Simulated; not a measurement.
**MgO: geometry relaxation (part 1 of 2)**

The run: geometry relaxation of MgO (8 atoms in the cell). Method and program: DFT PBE, scalar-relativistic, plane waves, PAW, no spin polarisation.

The structure was made by a generator, so it may or may not be a known phase.

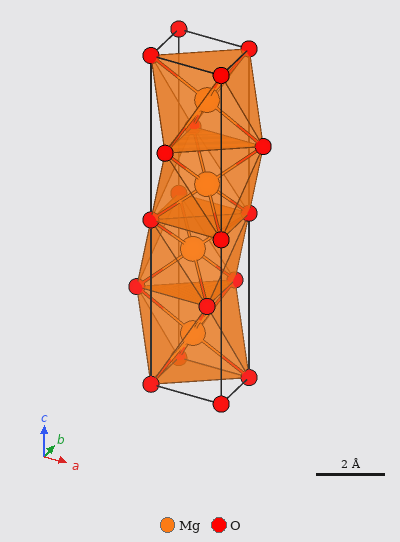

*The structure as given in the input (polyhedral view of the cell of the calculation, seen slightly off an axis; polyhedra are completed across the faces of the cell).*

**The input**
```yaml
crystal:
  lattice:
    - [2.9819920928, -2.89e-08, 0.0]
    - [-1.4909960214, 2.5824809207, 0.0]
    - [0.0, 0.0, 10.0777081]
  atoms:
    - { symbol: Mg, position: [0.6666666667, 0.3333333333, 0.878053] }
    - { symbol: Mg, position: [0.3333333333, 0.6666666667, 0.121947] }
    - { symbol: Mg, position: [0.3333333333, 0.6666666667, 0.378053] }
    - { symbol: Mg, position: [0.6666666667, 0.3333333333, 0.621947] }
    - { symbol: O, position: [0.0, 0.0, 0.0] }
    - { symbol: O, position: [0.0, 0.0, 0.5] }
    - { symbol: O, position: [0.6666666667, 0.3333333333, 0.25] }
    - { symbol: O, position: [0.3333333333, 0.6666666667, 0.75] }
basis:
  ecutwfc: 420
kpoints:
  mp_grid: { grid: [12, 12, 4] }
hamiltonian:
  xc: pbe
scf:
  occupations: { method: fixed }
output:
  forces: true
  stress: true
  eigenvalues: true
  write_density: true
  write_potential: true
  elf: true
  volumetric_format: npy
relax:
  adjacent_minimum: "off"
  f_tol: 0.001
  max_steps: 60
  cell: { stress_tol: 0.01 }
```

Run as:
```bash
dft run input.yaml --threads 4 --pin off --max-ram 8192MiB --backend cpu --events-out ev --progress --plain --runs-dir out
```

**Log**
```
Engine: dft, aarch64-unknown-linux-gnu
Pseudopotentials: kind: paw
Pseudopotential: Mg, paw, valence charge 10, recommended cutoff 420 eV (normal), Mg.paw
Pseudopotential: O, paw, valence charge 6, recommended cutoff 420 eV (normal), O.paw
Functional definition: PBE
  parameter kappa = 0.804
  parameter beta = 0.06672455060314922
  exchange = pbe_x(kappa = kappa, mu = beta*pi^2/3)
  correlation = pbe_c(beta = beta)
Crystal: 8 atoms, lattice volume = 77.608 Å³
Basis set: ecut = 420 eV, 1497 PW (Γ), exchange–correlation on 40×40×144 points (8 copies of the dense FFT grid, shifted against one another)
Bands: 40, of which v1, the nominal top of the filled ones, is band 32 counted from 1 (31 counted from 0)
Symmetry: 24 space group operations
Space group: P63/mmc (ITA 194), of the structure as read, at distance tolerance 4.3e-5 Å
k-points: 57 of 576
Non-local potential: Mg, projectors of the file, l = 0: 3, l = 1: 2, l = 2: 1
Non-local potential: O, projectors of the file, l = 0: 2, l = 1: 2, l = 2: 1
PAW form: soft (Blöchl's): semilocal exchange-correlation on the pseudo side does not see the compensation charge
PAW one-centre angular grid: Mg, 110 points (default); XC on 64 Gauss nodes
PAW one-centre angular grid: O, 110 points (default); XC on 64 Gauss nodes
Initial density: superposition of atomic densities (neutral atoms: chi_scale 0, normalization atom), corrected by the library's trained network
Initial wavefunctions: pseudopotential atomic-orbital guess
Functional: x = pbe(κ = 0.804, μ = 0.2195149727645171), c = pbe(β = 0.06672455060314922)
SCF iter   1: F=—  HF=-9975.950023 eV  |F-HF|=—  |Δ(HF+E_count)|=         —  Δρ=1.12e-3  dr2=5.44e-4  ethr=1.77e-3  ⟨swp⟩=4.8  Hψ=8354  notcnv=0  defer=327
preconditioner: auto → Resta (q_TF=auto, 2.642 Å⁻¹)  ε∞=3.3  [insulator: Δε(μ)=4.158 eV  Ē_g=15.574 eV  n_scr=26 (ndim 8)  ℏωp=23.8 eV  f_vac=0.000  ε∞_Penn≈3.3]
SCF iter   2: F=—  HF=-9975.949866 eV  |F-HF|=—  |Δ(HF+E_count)|=   1.58e-4  Δρ=4.85e-4  dr2=7.06e-5  ethr=8.50e-7  ⟨swp⟩=2.1  Hψ=4662  notcnv=0  defer=342
SCF iter   3: F=—  HF=-9975.949949 eV  |F-HF|=—  |Δ(HF+E_count)|=   8.29e-5  Δρ=2.38e-4  dr2=2.02e-5  ethr=1.10e-7  ⟨swp⟩=2.0  Hψ=2674  notcnv=0  defer=321
SCF iter   4: F=—  HF=-9975.949996 eV  |F-HF|=—  |Δ(HF+E_count)|=   4.72e-5  Δρ=5.03e-5  dr2=2.04e-6  ethr=3.16e-8  ⟨swp⟩=2.1  Hψ=3089  notcnv=0  defer=340
SCF iter   5: F=—  HF=-9975.949995 eV  |F-HF|=—  |Δ(HF+E_count)|=   3.61e-7  Δρ=1.98e-5  dr2=1.80e-7  ethr=3.19e-9  ⟨swp⟩=2.0  Hψ=2931  notcnv=0  defer=342
SCF iter   6: F=-9975.949996 eV  HF=-9975.949996 eV  |F-HF|=9.83e-9  |Δ(HF+E_count)|=   2.52e-7  Δρ=4.86e-6  dr2=1.33e-8  ethr=1.56e-10  ⟨swp⟩=13.7  Hψ=16622  notcnv=0
SCF 1 converged in 6 iterations: F = -9975.949996 eV  dr2 = 1.33e-8
  greatest PAW one-centre occupation: 1.000 electrons in one spin orbital (limit 2), on the Mg atom at site 3 (counted from 0), in its partial waves of l = 0
relax step   1: F+E_penalty+E_count = -9975.94999563 eV  Δ(F+E_penalty+E_count) = +0.000e0 eV  max|allowed force component| = 4.817e-4 eV/Å  Δτ_max = 0.0000 Å  P = +0.021 GPa  Ω = 77.608 Å³  (6 SCF iters, dr2 threshold 1.00e-7 eV, accepted)
Crystal: 8 atoms, lattice volume = 77.612 Å³
Initial density: handed on by an earlier stage of this run
Initial wavefunctions: those handed on with the density
iter 1 solved again at ethr=1.45e-10 eV; its pass at ethr=3.10e-3 eV (dr2=9.26e-8 eV) is discarded
SCF iter   1: F=—  HF=-9975.950042 eV  |F-HF|=—  |Δ(HF+E_count)|=         —  Δρ=1.36e-5  dr2=8.91e-8  ethr=1.45e-10  ⟨swp⟩=2.0  Hψ=8622  notcnv=0
preconditioner: auto → Resta (q_TF=auto, 2.642 Å⁻¹)  ε∞=3.3  [insulator: Δε(μ)=4.166 eV  Ē_g=15.574 eV  n_scr=26 (ndim 8)  ℏωp=23.8 eV  f_vac=0.000  ε∞_Penn≈3.3]
SCF iter   2: F=—  HF=-9975.949981 eV  |F-HF|=—  |Δ(HF+E_count)|=   6.08e-5  Δρ=5.70e-6  dr2=1.41e-8  ethr=1.39e-10  ⟨swp⟩=2.0  Hψ=3925  notcnv=0
SCF iter   3: F=—  HF=-9975.949981 eV  |F-HF|=—  |Δ(HF+E_count)|=   1.94e-9  Δρ=2.87e-6  dr2=4.74e-9  ethr=7.15e-12  ⟨swp⟩=8.2  Hψ=12741  notcnv=0
SCF iter   4: F=-9975.949981 eV  HF=-9975.949981 eV  |F-HF|=8.00e-11  |Δ(HF+E_count)|=   1.45e-9  Δρ=6.21e-7  dr2=3.11e-10  ethr=7.15e-12  ⟨swp⟩=6.0  Hψ=10712  notcnv=0
SCF 2 converged in 4 iterations: F = -9975.949981 eV  dr2 = 3.11e-10
relax step   2: F+E_penalty+E_count = -9975.94998128 eV  Δ(F+E_penalty+E_count) = +1.434e-5 eV  max|allowed force component| = 1.423e-4 eV/Å  Δτ_max = 0.0000 Å  P = +0.013 GPa  Ω = 77.612 Å³  energy of the carried Pulay correction = -1.514e-5 eV  (4 SCF iters, dr2 threshold 4.57e-9 eV, accepted)
Crystal: 8 atoms, lattice volume = 77.618 Å³
iter 1 solved again at ethr=9.30e-11 eV; its pass at ethr=3.10e-3 eV (dr2=5.95e-8 eV) is discarded
SCF iter   1: F=—  HF=-9975.950018 eV  |F-HF|=—  |Δ(HF+E_count)|=         —  Δρ=9.48e-6  dr2=4.98e-8  ethr=9.30e-11  ⟨swp⟩=2.0  Hψ=8621  notcnv=0
preconditioner: auto → Resta (q_TF=auto, 2.642 Å⁻¹)  ε∞=3.3  [insulator: Δε(μ)=4.165 eV  Ē_g=15.573 eV  n_scr=26 (ndim 8)  ℏωp=23.8 eV  f_vac=0.000  ε∞_Penn≈3.3]
SCF iter   2: F=—  HF=-9975.949957 eV  |F-HF|=—  |Δ(HF+E_count)|=   6.07e-5  Δρ=3.27e-6  dr2=5.33e-9  ethr=7.78e-11  ⟨swp⟩=2.0  Hψ=3925  notcnv=0
SCF iter   3: F=—  HF=-9975.949957 eV  |F-HF|=—  |Δ(HF+E_count)|=  1.22e-10  Δρ=1.81e-6  dr2=1.94e-9  ethr=1.11e-12  ⟨swp⟩=7.8  Hψ=12609  notcnv=0
SCF iter   4: F=-9975.949957 eV  HF=-9975.949957 eV  |F-HF|=5.46e-12  |Δ(HF+E_count)|=  7.99e-10  Δρ=4.57e-7  dr2=1.48e-10  ethr=1.11e-12  ⟨swp⟩=6.0  Hψ=10714  notcnv=0
SCF 3 converged in 4 iterations: F = -9975.949957 eV  dr2 = 1.48e-10
relax step   3: F+E_penalty+E_count = -9975.94995718 eV  Δ(F+E_penalty+E_count) = +2.410e-5 eV  max|allowed force component| = 1.544e-4 eV/Å  Δτ_max = 0.0000 Å  P = -0.000 GPa  Ω = 77.618 Å³  energy of the carried Pulay correction = -3.958e-5 eV  (4 SCF iters, dr2 threshold 7.11e-10 eV, accepted)
Initial wavefunctions: pseudopotential atomic-orbital guess (no wavefunctions were taken with the density)
iter 1 solved again at ethr=1.06e-8 eV; its pass at ethr=3.10e-3 eV (dr2=6.79e-6 eV) is discarded
SCF iter   1: F=—  HF=-9975.950025 eV  |F-HF|=—  |Δ(HF+E_count)|=         —  Δρ=1.76e-6  dr2=6.84e-10  ethr=1.06e-8  ⟨swp⟩=3.1  Hψ=14753  notcnv=0  defer=340
preconditioner: auto → Resta (q_TF=auto, 2.642 Å⁻¹)  ε∞=3.3  [insulator: Δε(μ)=4.165 eV  Ē_g=15.575 eV  n_scr=26 (ndim 8)  ℏωp=23.8 eV  f_vac=0.000  ε∞_Penn≈3.3]
SCF iter   2: F=—  HF=-9975.949966 eV  |F-HF|=—  |Δ(HF+E_count)|=   5.93e-5  Δρ=1.06e-6  dr2=3.50e-10  ethr=1.07e-12  ⟨swp⟩=3.0  Hψ=5552  notcnv=0  defer=313
SCF iter   3: F=—  HF=-9975.949966 eV  |F-HF|=—  |Δ(HF+E_count)|=  8.37e-11  Δρ=6.37e-7  dr2=1.02e-10  ethr=1.00e-12  ⟨swp⟩=1.4  Hψ=2199  notcnv=0  defer=313
SCF iter   4: F=—  HF=-9975.949966 eV  |F-HF|=—  |Δ(HF+E_count)|=  1.47e-10  Δρ=2.13e-7  dr2=1.39e-11  ethr=1.00e-12  ⟨swp⟩=1.0  Hψ=2101  notcnv=0  defer=313
SCF iter   5: F=-9975.949966 eV  HF=-9975.949966 eV  |F-HF|=1.82e-12  |Δ(HF+E_count)|=  2.18e-11  Δρ=6.86e-8  dr2=1.68e-12  ethr=1.00e-12  ⟨swp⟩=9.8  Hψ=12981  notcnv=0
SCF 4 converged in 5 iterations: F = -9975.949966 eV  dr2 = 1.68e-12
relax step   4: F+E_penalty+E_count = -9975.94996592 eV  Δ(F+E_penalty+E_count) = -8.736e-6 eV  max|allowed force component| = 1.556e-4 eV/Å  Δτ_max = 0.0000 Å  P = +0.001 GPa  Ω = 77.618 Å³  stress off target by 1.50e-3 GPa  SCF on the basis re-selected at this cell (its energy is not comparable with the rows above)  (5 SCF iters)
```

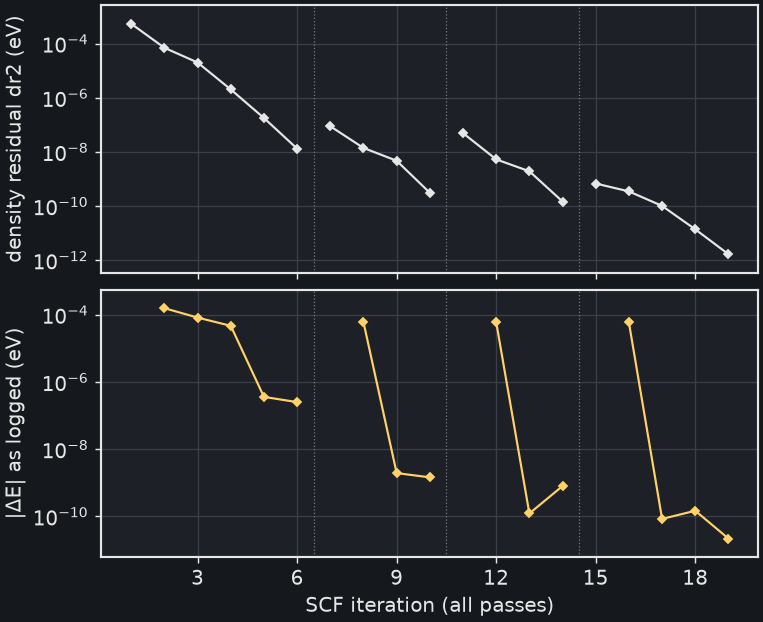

*Convergence of the self-consistent field: density residual dr2 and size of the energy change against the SCF iteration. The dotted lines part the SCF passes of the relaxation: geometry steps, rejected trials and re-solves on a re-selected basis.*

The passes take 6, 4, 4 and 5 iterations.

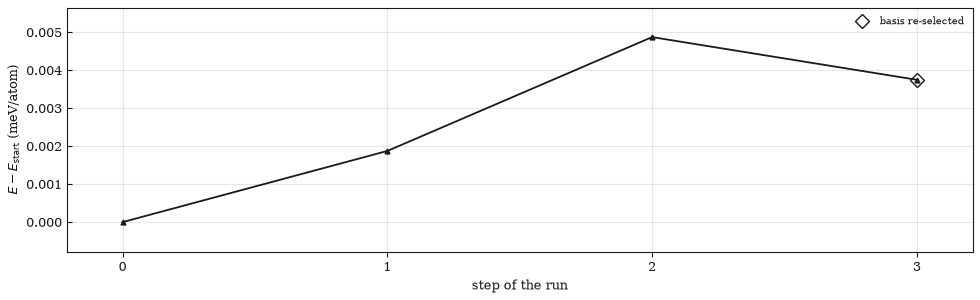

*Progress of the relaxation, step by step (the first geometry is step 0 here and step 1 in the log).*

The energy rises by next to nothing (0.0 meV per atom) in 2 geometry steps. The largest force component goes from 0.00048 to 0.00016 eV/Å. Pressure: 0.02 GPa at the start and 0.00 GPa at the end. The atoms keep their places (all moves are under 0.005 Å). The lattice vectors keep their values. The space group stays P6_3/mmc (No. 194). A last SCF at the same geometry on a re-selected plane-wave basis shifts the energy by next to nothing (0.0 meV per atom). (Atoms are counted from 1 in the order of the input.)

```
basis re-selected at this cell: Δ(F+E_penalty+E_count) = -8.736e-6 eV, ΔP = +0.001 GPa vs the last step (what re-selecting the basis moved, of the pressure what is left beyond the Pulay correction that the steps carried, after the strain that the cell walked since its last selection, with what the two solves' SCF thresholds leave and, on support functions, any second-order correction that the steps lacked; it is no measure of the basis error at this ecutwfc). This SCF's stress stands 1.50e-3 GPa from its target on what of the cell is left free (relax.cell.stress_tol is 1.00e-2 GPa) and its largest allowed force component is 1.56e-4 eV/Å (relax.f_tol is 1.00e-3 eV/Å): within both
SCF converged after 5 iterations
Free energy (F): -9975.949966 eV
Harris-Foulkes:  -9975.949966 eV  (|F-HF|=1.82e-12)
Internal energy: -9975.949966 eV  (E = F + TS)
E sigma→0 (E₀):  -9975.949966 eV
Fermi energy:    7.874722 eV
--- Per-component energies (eV) ---
  E_band       = -1204.400024
  E_kinetic    = 1019.210947
  E_local      = -6534.961421  (includes V_loc(G=0)·N_el)
  E_nonlocal   = 571.077513
  E_hartree    = 2264.576498
  E_xc         = -419.875888
  E_vxc        = -537.971410  (∫ρ·V_xc dr)
  E_paw        = -1800.361974  (= ΣΔE_a)
  E_vpaw       = -250.918528  (= ΣTr[D̂ρ^β])
  E_aug_tail   = 0.009857  (compensation charges beyond the density's cutoff)
  E_ewald      = -5075.625498
  E_smearing   = -0.000000  (= −TS)
  E_closure    = -0.000000  (closes the sum)
  Σ components = -9975.949966   (vs F -9975.949966, Δ=0.00e0)
--- Forces (eV/Å), atoms counted from 1 ---
  atom   1  Mg    -0.00000000     0.00000000     0.00015560
  atom   2  Mg     0.00000000    -0.00000000    -0.00015560
  atom   3  Mg     0.00000000    -0.00000000     0.00015560
  atom   4  Mg    -0.00000000     0.00000000    -0.00015560
  atom   5  O      0.00000000     0.00000000     0.00000000
  atom   6  O      0.00000000     0.00000000     0.00000000
  atom   7  O      0.00000000    -0.00000000     0.00000000
  atom   8  O     -0.00000000     0.00000000    -0.00000000
  max |Σ_I F_I| component: 5.78e-18 eV/Å
```

Timing: the PBE cell relaxation behind this (8 atoms in its input) took 10 s on 4 threads of Arm Neoverse V1, with a peak memory of 0.45 GiB. The host was shared, so the time is rough. The program was a development build.
